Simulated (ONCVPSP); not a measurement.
# Run report: La, pseudopotential generation

System: lanthanum (La, Z = 57), core [Kr] 4d10, reference valence 5s2 5p6 5d2 6s1, valence charge 11.
Method: ONCV potential, LDA (Perdew-Zunger), scalar-relativistic, made with ONCVPSP 4.0.1.

Input file:
```
# ATOM AND REFERENCE CONFIGURATION
# atsym  z   nc   nv     iexc    psfile
  La 57.00    9    4        3      upf
#
#   n    l    f
    1    0    2.00
    2    0    2.00
    2    1    6.00
    3    0    2.00
    3    1    6.00
    3    2   10.00
    4    0    2.00
    4    1    6.00
    4    2   10.00
    5    0    2.00
    5    1    6.00
    5    2    2.00
    6    0    1.00
#
# PSEUDOPOTENTIAL AND OPTIMIZATION
# lmax
    3
#
#   l,   rc,      ep,       ncon, nbas, qcut
    0    2.05    0.00    4    7    7.20
    1    2.10    0.00    4    8    4.50
    2    3.10    0.00    4    8    4.90
    3    3.05    0.31    4    8    4.00
#
# LOCAL POTENTIAL
# lloc, lpopt,  rc(5),   dvloc0
    4    5    1.85    0.00
#
# VANDERBILT-KLEINMAN-BYLANDER PROJECTORs
# l, nproj, debl
    0    3    3.50
    1    3    2.00
    2    2    3.70
    3    2    1.20
#
# MODEL CORE CHARGE
# icmod, fcfact, rcfact
    3    5.00    1.70
#
# LOG DERIVATIVE ANALYSIS
# epsh1, epsh2, depsh
   -3.00    5.00    0.02
#
# OUTPUT GRID
# rlmax, drl
    6.00    0.01
#
# TEST CONFIGURATIONS
# ncnf
    4
# nvcnf
#   n    l    f
    4
    5    0    2.00
    5    1    6.00
    5    2    1.00
    6    0    2.00
#
    4
    5    0    2.00
    5    1    6.00
    5    2    1.00
    6    0    1.00
#
    4
    5    0    2.00
    5    1    6.00
    5    2    1.00
    6    0    0.00
#
    5
    5    0    2.00
    5    1    6.00
    5    2    0.00
    6    0    2.00
    4    3    1.00
#
```

Run as:
```bash
oncvpsp.x < La.dat > La.out
```

The program's output (extracts):
```
ONCVPSP  (Optimized Norm-Conservinng Vanderbilt PSeudopotential)
scalar-relativistic version 4.0.1

#   n    l    f        energy (Ha)
    1    0    2.00    -1.4225893E+03
    2    0    2.00    -2.2645075E+02
    2    1    6.00    -2.0305520E+02
    3    0    2.00    -4.8371318E+01
    3    1    6.00    -4.0899802E+01
    3    2   10.00    -3.0136049E+01
    4    0    2.00    -9.7074384E+00
    4    1    6.00    -7.2755179E+00
    4    2   10.00    -3.7557143E+00
    5    0    2.00    -1.3787014E+00
    5    1    6.00    -7.7293158E-01
    5    2    2.00    -8.3812588E-02
    6    0    1.00    -1.2157911E-01

Reference configufation results
  iterations    22
  all-electron total energy (Ha)   -8.48684361D+03

Begin loop to  construct optimized pseudo wave functions
and semi-local pseudopoentials for all angular momenta

   Wellstate for l =  0  n =  8
     eigenvalue =   3.3784
     asymptotic potential =   3.8784
     half-point radius =  3.8274

Calculating optimized projector #   1

 for l=   0

    Fraction of norm inside rc  0.840489
    Optimizing pswf for qcut=   7.19 a_B^-1,  ecut=  25.85 Ha
    Residual kinetic energy error=  1.03D-07 Ha
 ERROR pspot:  first pseudo wave function has node,          program will stop
 ERROR pspot: try changing psp parameters for this l
```

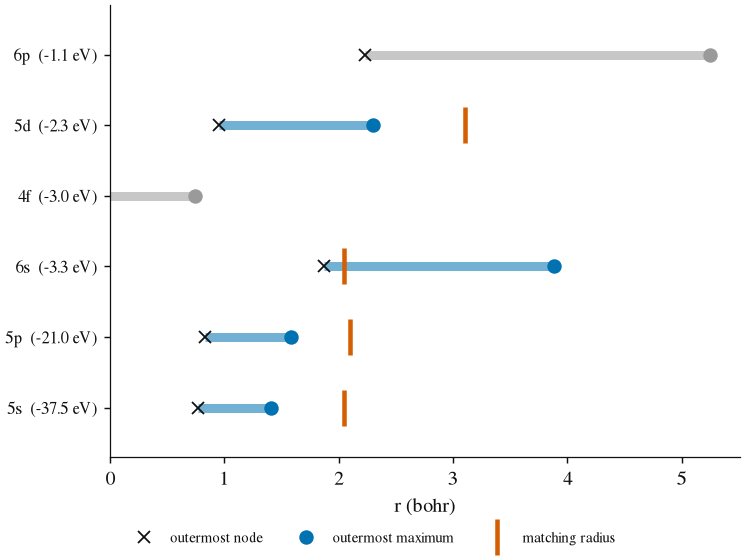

Outer shells of the all-electron reference atom: each bar runs from the outermost node (or the nucleus) to the outermost maximum of u(r); the tick is the radius chosen for the pseudo-wave. Shells without a tick have no pseudo-wave of their own. Levels, nodes and maxima are from ld1.x, scalar-relativistic.

- Radii against the shells: 5s: 2.05 bohr, outside the maximum; 5p: 2.10 bohr, outside the maximum; 6s: 2.05 bohr, between node and maximum; 5d: 3.10 bohr, outside the maximum.

What the run reported:

| quantity | value |
| --- | --- |
| outcome | ended with an error |
| hardware | 1 CPU thread, shared host |

What went wrong:

The generator stopped with the message “ERROR pspot: first pseudo wave function has node, program will stop”. In words: the optimised pseudo-wave of the first projector has a node, so the radial equation cannot be inverted for a potential. It was at work on the s channel when it stopped.

Cost: the ONCVPSP run behind this lasted 0.32 s of wall time on one thread (processor not recorded).
